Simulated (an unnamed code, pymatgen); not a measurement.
## What does CuSnI₆ look like in a diffractometer?

Space group R-3 (no. 148), a = 7.3774 Å, c = 19.2341 Å.

```
site  atom       x       y       z
 18f     I  0.3194  0.3445  0.0865
  3a    Sn       0       0       0
  3b    Cu     1/3     2/3     1/6
```

A made-up structure: cell and coordinates come from a PBE relaxation of a made-up starting structure.

Give the powder pattern for Cu Kα (mean) X-rays, λ = 1.54184 Å, 2θ from 1° to 35° (lines of intensity 1 or more; no thermal factor).

```csv
2θ (°),d (Å),I,hkl
16.659,5.3217,24.4,012
23.151,3.8420,3.8,104
24.127,3.6887,5.8,110
27.830,3.2057,12.7,006
27.905,3.1973,100.0,113
28.320,3.1513,1.1,021
33.683,2.6608,6.4,024
```

The strongest lines are 113 at 27.91°, 012 at 16.66° and 006 at 27.83°. These are simulated lines (pymatgen; kinematic powder X-ray diffraction, neutral independent atoms without anomalous dispersion, Lorentz-polarisation factor of an unpolarised beam without monochromator). The library's third form-factor coefficient of Sn was corrected from 2.118 to 2.78. In this Laue class inequivalent planes fall at the same angle; a line is named by one strong member, which may differ between radiations.

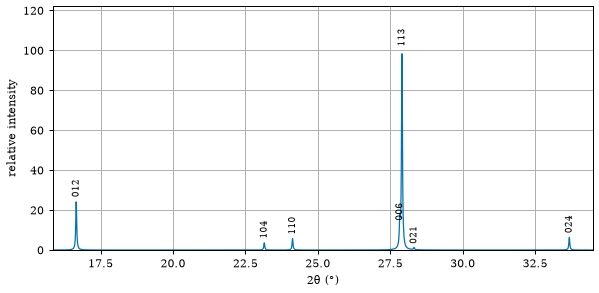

The lines, drawn with a common width; the strongest carry their indices.

Run times and hardware (CuSnI6), all on 4 threads of Arm Neoverse N1, shared host:

| program | run | level | atoms | k-mesh | cutoff | wall time |
| --- | --- | --- | --- | --- | --- | --- |
| pymatgen | X-ray powder pattern | – | – | – | – | 2 s |
| unnamed code | cell relaxation | PBE, spin-polarised | 8 | 5×5×5 | 420 eV | 8.3 min |

[Logs are printed without paths, hosts, clocks, repeated set-up lines and the standing remarks that a program may print on its own settings, such as how far it seeks lower states.]

[A formula made up here can match a known compound.]
